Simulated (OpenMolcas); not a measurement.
# NaCl (SMILES [Na][Cl]) at RI-MP2/cc-pCVTZ (RICD fitting)

Aim: the energy change on altering one bond length of NaCl at RI-MP2/cc-pCVTZ (RICD fitting), from 2 runs. 

The results are computed with OpenMolcas 26.06.

## Step 1: The system as given

NaCl: 2 atoms, total charge 0, spin state singlet. SMILES: `[Na][Cl]`. The coordinates come from a PBE0-D4/def2-TZVP relaxation.

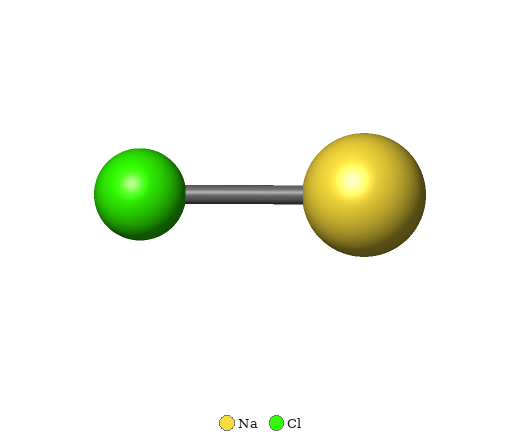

Viewed from a chosen angle; sodium yellow, chlorine green.

## Step 2: The energy at RI-MP2/cc-pCVTZ (RICD fitting)

Input file job.inp:

```
>>> EXPORT MOLCAS_PRINT=2

&GATEWAY
 BasLib=$CurrDir
 Coord
 2
 bohr
 Na    -1.87007297     0.57466571    -0.97698841
 Cl     1.92581989    -0.68823825     0.98454731
 Basis=cc-pCVTZ
 Group=NoSym
 RICD

&SEWARD

&SCF
 PrOrbitals=0

&MBPT2
 Frozen=6
```

The basis set cc-pCVTZ is read from a file made from the Basis Set Exchange's data (not shown).

Launch:

```bash
$ export MOLCAS_MEM=1860
$ pymolcas job.inp > job.log
```

Log:

```text
--- Start Module: gateway ---
[...]
--- Stop Module: gateway /rc=_RC_ALL_IS_WELL_ ---
[...]
      Basis functions          118
[...]
--- Start Module: scf ---
[...]
       Convergence after   9 Iterations
[...]
::    Total SCF energy                               -621.4544743332
[...]
      Total spin, S                                     0.0000000000
[...]
      Total electronic charge=   28.000000
      Total            charge=   -0.000000
[...]
      Dipole Moment (debye):
      Origin of the operator (angstrom)=    0.2223   -0.0991    0.1093
                   X= -7.7913E+00               Y=  2.5922E+00               Z= -4.0262E+00           Total=  9.1452E+00
      Quadrupole Moment (debye*angstrom):
[...]
--- Stop Module: scf /rc=_RC_ALL_IS_WELL_ ---
[...]
--- Start Module: mbpt2 ---
[...]
WARNING!
Default frozen orbitals as non valence orbitals is overwritten by user input.
Default values:   7
[...]
       Reference weight ( Cref**2 )         =        0.90885
::    Total MBPT2 energy                             -621.9222692182
[...]
--- Stop Module: mbpt2 /rc=_RC_ALL_IS_WELL_ ---
[...]
```

Wall time 6.3 s (1 thread of Arm Neoverse V1, shared host); peak memory 0.092 GiB.

## Step 3: The distorted shape at the same level

Input file job.input:

```
* ClNa RI-MP2

&GATEWAY
  BasLib=$CurrDir
  Coord
  2
  bohr
  Na    -2.81908398     0.89040493    -1.46739123
  Cl     1.92581989    -0.68823825     0.98454731
  Basis=cc-pCVTZ
  Group=NoSym
  RICD

&SEWARD

&SCF
  PrOrbitals=0

&MBPT2
  Frozen=6
```

The basis set cc-pCVTZ is read from a file made from the Basis Set Exchange's data (not shown).

Launch:

```bash
$ export MOLCAS_MEM=1860
$ pymolcas job.input > job.log
```

Log:

```text
--- Start Module: gateway ---
[...]
--- Stop Module: gateway /rc=_RC_ALL_IS_WELL_ ---
[...]
      Basis functions          118
[...]
--- Start Module: scf ---
[...]
       Convergence after   9 Iterations
[...]
::    Total SCF energy                               -621.4346520326
[...]
      Total spin, S                                     0.0000000000
[...]
      Total electronic charge=   28.000000
      Total            charge=   -0.000000
[...]
      Dipole Moment (debye):
      Origin of the operator (angstrom)=    0.0231   -0.0328    0.0063
                   X= -1.0097E+01               Y=  3.3594E+00               Z= -5.2177E+00           Total=  1.1852E+01
      Quadrupole Moment (debye*angstrom):
[...]
--- Stop Module: scf /rc=_RC_ALL_IS_WELL_ ---
[...]
--- Start Module: mbpt2 ---
[...]
WARNING!
Default frozen orbitals as non valence orbitals is overwritten by user input.
Default values:   7
[...]
       Reference weight ( Cref**2 )         =        0.90806
::    Total MBPT2 energy                             -621.9011037944
[...]
--- Stop Module: mbpt2 /rc=_RC_ALL_IS_WELL_ ---
[...]
```

It took 6.3 s on 1 thread of Arm Neoverse V1, shared host; peak memory 0.092 GiB.

## Step 4: Summary of results

Level: RI-MP2/cc-pCVTZ (RICD fitting), 6 core orbitals frozen.

| quantity | value |
| --- | --- |
| first shape: total energy | -621.92227 Eh |
| first shape: dipole moment (mean-field density) | 9.15 D |
| first shape: HOMO energy (Hartree–Fock orbitals) | -9.59 eV |
| first shape: LUMO energy (Hartree–Fock orbitals) | -0.44 eV |
| first shape: HOMO–LUMO gap (Hartree–Fock orbitals) | 9.15 eV |
| first shape: correlation energy (6 core orbitals frozen) | -467.8 mEh |
| distorted shape: total energy | -621.90110 Eh |
| distorted shape: dipole moment (mean-field density) | 11.85 D |
| distorted shape: HOMO energy (Hartree–Fock orbitals) | -8.83 eV |
| distorted shape: LUMO energy (Hartree–Fock orbitals) | -0.86 eV |
| distorted shape: HOMO–LUMO gap (Hartree–Fock orbitals) | 7.97 eV |
| distorted shape: correlation energy (6 core orbitals frozen) | -466.5 mEh |
| energy change with the Na1–Cl2 bond stretched from 2.358 to 2.947 Å | 0.576 eV |

In words: With the Na1–Cl2 bond stretched from 2.358 to 2.947 Å the energy rises by 0.58 eV (13.3 kcal/mol). The first shape isn't relaxed at this level, so the change isn't measured from a minimum.
